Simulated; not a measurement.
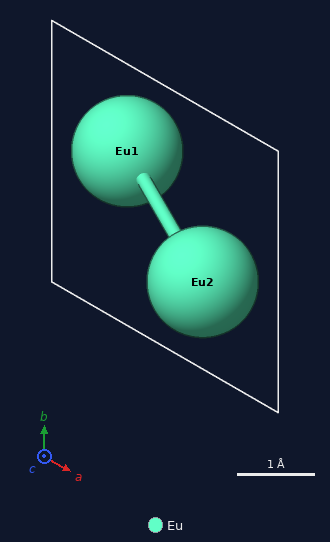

The starting structure (ball-and-stick view of the cell of the calculation, along the c axis; atoms are numbered from 1 in the order of the input). An atom can appear more than once, as a periodic image.

# Eu: geometry relaxation (part 1 of 2)

System: Eu (P6₃/mmc, 2 atoms in the cell).
Method: DFT, PBE, PAW with the program's default frozen-core files, scalar-relativistic, spin-polarised.

Its volume is 0.65 times that of the source entry. It belongs to a series of runs on one base structure; here: shape and atoms relaxed at 0.65 of the volume. Figures and captions count atoms from 1; the log counts them from 0 in places.

Log
```
band count auto-derived: 30 (N_el = 34.0; filled up to band 17; 29 by the electrons, moments and atoms)
Engine: dft, aarch64-unknown-linux-gnu
Pseudopotentials: kind: paw
Pseudopotential: Eu, paw, valence charge 17, recommended cutoff 420 eV (normal), Eu.paw
Functional definition: PBE
  parameter kappa = 0.804
  parameter beta = 0.06672455060314922
  exchange = pbe_x(kappa = kappa, mu = beta*pi^2/3)
  correlation = pbe_c(beta = beta)
Crystal: 2 atoms, lattice volume = 54.756 Å³
Basis set: ecut = 420 eV, 1087 PW (Γ), exchange–correlation on 48×48×80 points (8 copies of the dense FFT grid, shifted against one another)
Bands: 30, of which v1, the nominal top of the filled ones, is band 17 counted from 1 (16 counted from 0)
Symmetry: 24 space group operations
Space group: P63/mmc (ITA 194), of the structure as read, at distance tolerance 3.8e-5 Å
Magnetic group: BNS 194.263 (UNI 1493), of the structure as read, at distance tolerance 3.8e-5 Å
k-points: 76 of 1008
Non-local potential: Eu, projectors of the file, l = 0: 3, l = 1: 2, l = 2: 2, l = 3: 3
PAW form: soft (Blöchl's): semilocal exchange-correlation on the pseudo side does not see the compensation charge
PAW one-centre angular grid: Eu, 590 points (default); XC on 64 Gauss nodes
Initial density: superposition of atomic densities (chi_scale 0.1, normalization cell)
Starting moments: Σ|m| = 14 μB on 2 of 2 sites
Initial wavefunctions: pseudopotential atomic-orbital guess
Functional: x = pbe(κ = 0.804, μ = 0.2195149727645171), c = pbe(β = 0.06672455060314922)
iter 1 solved again at ethr=4.17e-5 eV; its pass at ethr=3.10e-3 eV (dr2=1.42e-2 eV) is discarded
SCF iter   1: F=—  HF=-17531.313662 eV  |F-HF|=—  |Δ(HF+E_count)|=         —  Δρ=2.78e-2 (↑2.78e-2 ↓2.50e-2)  dr2=1.40e-2  dr2_m=3.42e-1  M=14.092 μB ∫|m|=14.092 μB  β_m=0.30  ethr=4.17e-5  ⟨swp⟩=1.8  Hψ=23468  notcnv=0
Mixer restart at iter 1: flushing history
preconditioner: auto → Kerker (q_TF=auto, 2.520 Å⁻¹)  [metal: Δε(μ)=0.012 eV  Ē_g=11.499 eV  σ=0.100 eV  W_gap=0.03  n_scr=22 (ndim 8)  ℏωp=27.5 eV  f_vac=0.000  D(μ)=6.02/eV (n_scr^D=96)]
spin=Collinear: Kerker preconditioning applied to the charge; magnetization (m = ρ↑ − ρ↓) channel mixes plain (no charge-response kernel on spin).
SCF iter   2: F=—  HF=-17531.571038 eV  |F-HF|=—  |Δ(HF+E_count)|=   2.57e-1  Δρ=2.06e-2 (↑2.06e-2 ↓1.80e-2)  dr2=8.90e-3  dr2_m=1.81e-1  M=14.124 μB ∫|m|=14.124 μB  β_m=0.62  ethr=4.11e-5  ⟨swp⟩=2.1  Hψ=8512  notcnv=0
SCF iter   3: F=—  HF=-17532.009112 eV  |F-HF|=—  |Δ(HF+E_count)|=   4.38e-1  Δρ=1.32e-2 (↑1.32e-2 ↓2.22e-3)  dr2=5.47e-2  dr2_m=2.69e-2  M=14.284 μB ∫|m|=14.284 μB  β_m=0.81  ethr=2.62e-5  ⟨swp⟩=2.5  Hψ=10091  notcnv=0
SCF iter   4: F=—  HF=-17532.132164 eV  |F-HF|=—  |Δ(HF+E_count)|=   1.23e-1  Δρ=8.29e-3 (↑8.29e-3 ↓1.54e-3)  dr2=3.78e-2  dr2_m=7.40e-3  M=14.358 μB ∫|m|=14.358 μB  β_m=0.90  ethr=2.62e-5  ⟨swp⟩=2.2  Hψ=9501  notcnv=0
SCF iter   5: F=—  HF=-17532.233048 eV  |F-HF|=—  |Δ(HF+E_count)|=   1.01e-1  Δρ=1.79e-3 (↑1.79e-3 ↓8.99e-4)  dr2=3.77e-3  dr2_m=3.36e-4  M=14.514 μB ∫|m|=14.514 μB  β_m=0.95  ethr=2.62e-5  ⟨swp⟩=3.2  Hψ=12037  notcnv=0
SCF iter   6: F=—  HF=-17532.233352 eV  |F-HF|=—  |Δ(HF+E_count)|=   3.04e-4  Δρ=9.16e-4 (↑9.16e-4 ↓3.29e-4)  dr2=5.11e-4  dr2_m=1.30e-4  M=14.517 μB ∫|m|=14.517 μB  β_m=0.98  ethr=1.11e-5  ⟨swp⟩=2.4  Hψ=7465  notcnv=0
SCF iter   7: F=—  HF=-17532.234472 eV  |F-HF|=—  |Δ(HF+E_count)|=   1.12e-3  Δρ=1.37e-4 (↑1.37e-4 ↓8.86e-5)  dr2=1.23e-5  dr2_m=3.62e-6  M=14.541 μB ∫|m|=14.541 μB  β_m=0.99  ethr=1.50e-6  ⟨swp⟩=2.0  Hψ=8624  notcnv=0
SCF iter   8: F=—  HF=-17532.235512 eV  |F-HF|=—  |Δ(HF+E_count)|=   1.04e-3  Δρ=1.16e-4 (↑1.16e-4 ↓2.50e-5)  dr2=5.86e-6  dr2_m=1.87e-6  M=14.548 μB ∫|m|=14.548 μB  β_m=0.99  ethr=3.62e-8  ⟨swp⟩=2.7  Hψ=7982  notcnv=0
SCF iter   9: F=—  HF=-17532.235525 eV  |F-HF|=—  |Δ(HF+E_count)|=   1.32e-5  Δρ=1.93e-5 (↑1.93e-5 ↓1.35e-5)  dr2=1.96e-7  dr2_m=8.17e-8  M=14.548 μB ∫|m|=14.548 μB  β_m=1.00  ethr=1.72e-8  ⟨swp⟩=2.0  Hψ=7208  notcnv=0
SCF iter  10: F=—  HF=-17532.235526 eV  |F-HF|=—  |Δ(HF+E_count)|=   9.74e-7  Δρ=4.59e-6 (↑2.84e-6 ↓4.59e-6)  dr2=9.08e-9  dr2_m=5.67e-9  M=14.548 μB ∫|m|=14.548 μB  β_m=1.00  ethr=5.77e-10  ⟨swp⟩=2.3  Hψ=7384  notcnv=0
SCF iter  11: F=—  HF=-17532.235526 eV  |F-HF|=—  |Δ(HF+E_count)|=   5.48e-8  Δρ=2.62e-6 (↑2.62e-6 ↓1.15e-6)  dr2=3.97e-9  dr2_m=1.03e-9  M=14.549 μB ∫|m|=14.549 μB  β_m=0.99  ethr=2.67e-11  ⟨swp⟩=2.8  Hψ=7524  notcnv=0
SCF iter  12: F=-17532.235526 eV  HF=-17532.235526 eV  |F-HF|=5.25e-9  |Δ(HF+E_count)|=   6.68e-9  Δρ=3.47e-6 (↑3.47e-6 ↓4.70e-7)  dr2=5.26e-9  dr2_m=1.56e-9  M=14.549 μB ∫|m|=14.549 μB  ethr=1.17e-11  ⟨swp⟩=6.5  Hψ=24376  notcnv=0
SCF 1 converged in 12 iterations: F = -17532.235526 eV  dr2 = 5.26e-9
  greatest PAW one-centre occupation: 1.002 electrons in one spin orbital (limit 2), on the Eu atom at site 1 (counted from 0), in its partial waves of l = 0
relax step   1: F+E_penalty+E_count = -17532.23552625 eV  Δ(F+E_penalty+E_count) = +0.000e0 eV  max|allowed force component| = 7.401e-17 eV/Å  Δτ_max = 0.0000 Å  P = +11.914 GPa  Ω = 54.756 Å³  fix = [volume]  reactions: volume +11.914 GPa  (12 SCF iters, dr2 threshold 1.00e-7 eV, accepted)
Initial density: handed on by an earlier stage of this run
Starting moments: Σ|m| = 14 μB on 2 of 2 sites; this step starts from the density that it was given
Initial wavefunctions: pseudopotential atomic-orbital guess (no wavefunctions were taken with the density)
iter 1 solved again at ethr=6.18e-9 eV; its pass at ethr=3.10e-3 eV (dr2=2.10e-6 eV) is discarded
SCF iter   1: F=—  HF=-17532.235526 eV  |F-HF|=—  |Δ(HF+E_count)|=         —  Δρ=4.89e-7 (↑4.89e-7 ↓3.05e-7)  dr2=2.08e-10  dr2_m=3.33e-11  M=14.549 μB ∫|m|=14.549 μB  β_m=0.65  ethr=6.18e-9  ⟨swp⟩=4.5  Hψ=34304  notcnv=0
preconditioner: auto → Kerker (q_TF=auto, 2.520 Å⁻¹)  [metal: Δε(μ)=0.001 eV  Ē_g=11.421 eV  σ=0.100 eV  W_gap=0.00  n_scr=22 (ndim 8)  ℏωp=27.5 eV  f_vac=0.000  D(μ)=3.39/eV (n_scr^D=34)]
spin=Collinear: Kerker preconditioning applied to the charge; magnetization (m = ρ↑ − ρ↓) channel mixes plain (no charge-response kernel on spin).
SCF iter   2: F=—  HF=-17532.235526 eV  |F-HF|=—  |Δ(HF+E_count)|=   2.28e-7  Δρ=2.05e-7 (↑1.09e-7 ↓2.05e-7)  dr2=3.57e-11  dr2_m=5.95e-12  M=14.549 μB ∫|m|=14.549 μB  β_m=0.45  ethr=1.00e-12  ⟨swp⟩=3.9  Hψ=10324  notcnv=0
SCF iter   3: F=—  HF=-17532.235526 eV  |F-HF|=—  |Δ(HF+E_count)|=  3.64e-12  Δρ=1.93e-7 (↑1.93e-7 ↓1.69e-7)  dr2=3.87e-11  dr2_m=9.01e-12  M=14.549 μB ∫|m|=14.549 μB  β_m=0.65  ethr=1.00e-12  ⟨swp⟩=1.0  Hψ=4560  notcnv=0
SCF iter   4: F=-17532.235526 eV  HF=-17532.235526 eV  |F-HF|=2.18e-10  |Δ(HF+E_count)|=  1.42e-10  Δρ=6.82e-7 (↑6.82e-7 ↓7.90e-8)  dr2=2.33e-10  dr2_m=5.19e-11  M=14.549 μB ∫|m|=14.549 μB  ethr=1.00e-12  ⟨swp⟩=6.1  Hψ=22563  notcnv=0
SCF 2 converged in 4 iterations: F = -17532.235526 eV  dr2 = 2.33e-10
relax step   2: F+E_penalty+E_count = -17532.23552626 eV  Δ(F+E_penalty+E_count) = -4.642e-9 eV  max|allowed force component| = 7.401e-17 eV/Å  Δτ_max = 0.0000 Å  P = +11.914 GPa  Ω = 54.756 Å³  fix = [volume]  reactions: volume +11.914 GPa  stress off target by 7.20e-2 GPa on what of the cell is left free  SCF on the basis re-selected at this cell (its energy is not comparable with the rows above)  (4 SCF iters)
```

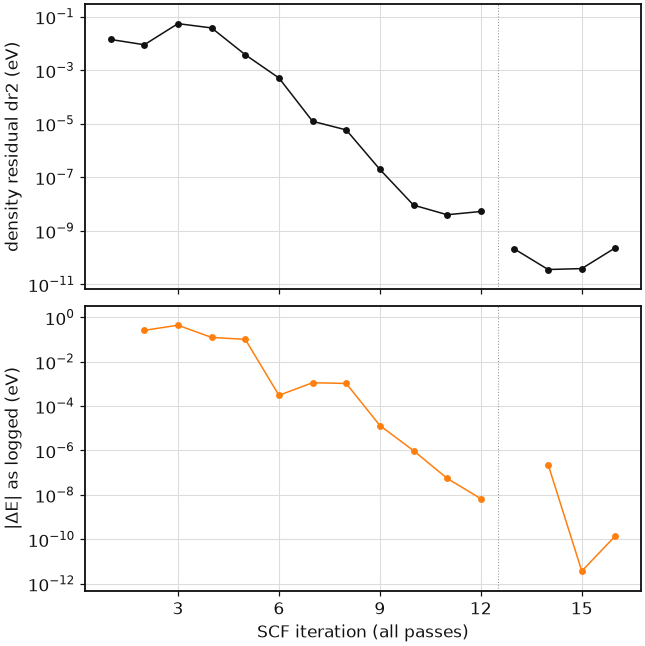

Convergence of the self-consistent field: density residual dr2 and size of the energy change against the SCF iteration. The dotted lines part the SCF passes of the relaxation: geometry steps, rejected trials and re-solves on a re-selected basis. The passes take 12 and 4 iterations.

```
basis re-selected at this cell: Δ(F+E_penalty+E_count) = -4.642e-9 eV, ΔP = +0.000 GPa vs the last step (what re-selecting the basis moved, of the pressure what is left beyond the Pulay correction that the steps carried, after the strain that the cell walked since its last selection, with what the two solves' SCF thresholds leave and, on support functions, any second-order correction that the steps lacked; it is no measure of the basis error at this ecutwfc). This SCF's stress stands 7.20e-2 GPa from its target on what of the cell is left free (relax.cell.stress_tol is 2.70e-1 GPa) and its largest allowed force component is 7.40e-17 eV/Å (relax.f_tol is 5.00e-3 eV/Å): within both
SCF converged after 4 iterations
Magnetization: 14.5486 μB (24.2743 up, 9.7257 down)
Absolute magnetization: 14.5486 μB (∫|ρ↑−ρ↓|, with the PAW one-centre terms)
Spin contamination: 0.0176 ħ² per cell (⟨S²⟩ above its minimum at these occupations)
Per-site moments (μB) at R_I (Å): [(6.952678540280203, 1.3873463394565342), (6.952678540280206, 1.3873463394565342)]
Free energy (F): -17532.235526 eV
Harris-Foulkes:  -17532.235526 eV  (|F-HF|=2.18e-10)
Internal energy: -17532.108500 eV  (E = F + TS)
E sigma→0 (E₀):  -17532.172013 eV
Entropy (-TS):   -0.127027 eV (-63.513 meV/atom)
Fermi energy:    14.811471 eV
--- Per-component energies (eV) ---
  E_band       = 103.420202
  E_kinetic    = 722.757282
  E_local      = -3429.098087  (includes V_loc(G=0)·N_el)
  E_nonlocal   = 922.866469
  E_hartree    = 1365.315434
  E_xc         = -363.521449
  E_vxc        = -417.754027  (∫ρ·V_xc dr)
  E_paw        = -12762.800683  (= ΣΔE_a)
  E_vpaw       = -425.983414  (= ΣTr[D̂ρ^β])
  E_aug_tail   = -0.000000  (compensation charges beyond the density's cutoff)
  E_ewald      = -3987.627466
  E_smearing   = -0.127027  (= −TS)
  E_closure    = 0.000000  (closes the sum)
  Σ components = -17532.235526   (vs F -17532.235526, Δ=0.00e0)
--- Forces (eV/Å), atoms counted from 1 ---
  atom   1  Eu     0.00000000    -0.00000000     0.00000000
  atom   2  Eu    -0.00000000     0.00000000     0.00000000
  max |Σ_I F_I| component: 1.85e-17 eV/Å
--- Stress (GPa, compression-positive) ---
       11.878362       0.000000       0.000000
        0.000000      11.878362       0.000000
        0.000000       0.000000      11.986384
  P = ⅓ Tr σ = 11.9144 GPa (119.144 kbar)
--- Band table (eV; the first three rows and the last of 152) ---
  k-point 0 ↑: bands = ["-26.6679", "-26.4585", "-6.2578", "-4.8541", "-4.8541", "-4.6329", "-4.6329", "-4.6022", "10.0721", "12.3547", "13.9386", "13.9875", "14.0907", "14.1623", "14.1623", "14.1823", "14.1823", "14.2314", "14.2314", "14.2622", "14.3344", "14.3344", "14.4288", "14.4417", "16.8374", "16.8374", "17.0005", "17.5140", "17.6986", "17.6986"]
  k-point 1 ↑: bands = ["-26.6578", "-26.4691", "-6.1855", "-4.8434", "-4.8434", "-4.6966", "-4.6441", "-4.6441", "10.2671", "12.3726", "13.9251", "14.0035", "14.0628", "14.1342", "14.1342", "14.1984", "14.1984", "14.2264", "14.2264", "14.2572", "14.3705", "14.3705", "14.4294", "14.4410", "16.7273", "16.7273", "16.8566", "17.1954", "17.5457", "17.5457"]
  k-point 2 ↑: bands = ["-26.6293", "-26.4987", "-5.9786", "-4.9525", "-4.8132", "-4.8132", "-4.6753", "-4.6753", "10.8004", "12.3604", "13.8913", "13.9790", "14.0450", "14.1142", "14.1142", "14.1535", "14.1535", "14.2313", "14.2919", "14.2919", "14.4115", "14.4115", "14.4312", "14.4393", "16.5164", "16.5608", "16.5928", "16.5928", "17.1999", "17.1999"]
```

Timing: the run behind this (2 atoms in its input) took 36 s of wall time on one thread of Arm Neoverse V1, with a peak memory of 0.46 GiB. Command: `dft run input.yaml --threads 1 --pin off --max-ram 3072MiB --backend cpu --events-out ev --progress --plain --runs-dir out`. The host was shared, and the program was a development build.
